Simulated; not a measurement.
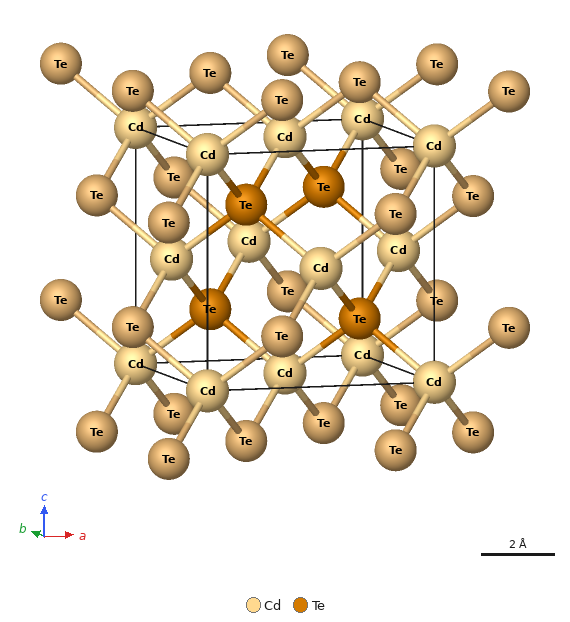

*The structure as given in the input (ball-and-stick view of the cell 4 times as large as that of the calculation, set on its symmetry axes, seen at an oblique angle; neighbours outside the cell are drawn fainter).*

Near neighbours in the crystal (not all of them lie inside the picture): Cd has 4 Te at 2.84 Å; Te has 4 Cd at 2.84 Å.

CdTe: Wannier-function calculation

System: CdTe (F-43m, 2 atoms in the cell).
Method: DFT, PBE, plane waves, PAW.

The structure was built on a prototype by a generator. The geometry comes from this level: r2SCAN.

## The input
```yaml
crystal:
  lattice:
    - [0.0, 3.2799551172, 3.2799551172]
    - [3.2799551172, 0.0, 3.2799551172]
    - [3.2799551172, 3.2799551172, 0.0]
  atoms:
    - { symbol: Cd, position: [0.0, 0.0, 0.0] }
    - { symbol: Te, position: [0.25, 0.25, 0.25] }
kpoints:
  mp_grid: { grid: [6, 6, 6] }
  band_path:
    path:
      - [[0.0, 0.0, 0.0], [-0.5, -0.5, -8.777209125504e-34], [-0.375, -0.375, 0.25]]
      - [[-0.375, -2.391503818336e-17, 0.375], [0.0, 0.0, 0.0], [-1.59433587889e-17, -1.59433587889e-17, 0.5], [-0.5, -0.25, 0.25], [-0.5, -0.5, -8.777209125504e-34]]
    npoints: 10
hamiltonian:
  xc: pbe
scf:
  occupations: { method: fixed }
  n_extra_bands: 6
output:
  forces: false
  stress: false
  eigenvalues: true
  wannier:
    kmesh: [4, 4, 4]
    projections: [{ species: Cd, l: f }]
    minimise: true
    write_hr: true
    conv_tol: 1.0e-08
    max_iter: 1000
```

Command:
```bash
dft run input.yaml --threads 4 --pin off --max-ram 3686MiB --backend cpu --events-out ev --progress --plain --runs-dir out
```

## Log
```
Error: inconsistent input (output.wannier.projections): the file of Cd doesn't list 4f, and it can't be added: PBE doesn't bind the shell 4f of the free atom, whose level lies at +1.10 eV. Type an atom or ion with it (hamiltonian.pseudopotentials.projection_atoms), take another file or name another shell
```

## What the run reported

```json
{"quantity": "outcome", "value": "refused by the program"}
{"quantity": "space group (tolerance 0.01 Å)", "value": "F-43m (216)"}
{"quantity": "hardware", "value": "4 threads of Arm Neoverse V1, 24 GiB of memory available, shared host"}
```

Some settings of this run were drawn to be unusual or wrong. The program refused the input: “inconsistent input (output.wannier.projections): the file of Cd doesn't list 4f, and it can't be added: PBE doesn't bind the shell 4f of the free atom, whose level lies at +1.10 eV. Type an atom or ion with it (hamiltonian.pseudopotentials.projection_atoms), take another file or name another shell”

The run behind this (2 atoms in its input) lasted 0.08 s of wall time on 4 threads of Arm Neoverse V1. The machine was shared with other jobs. The program was a development build.
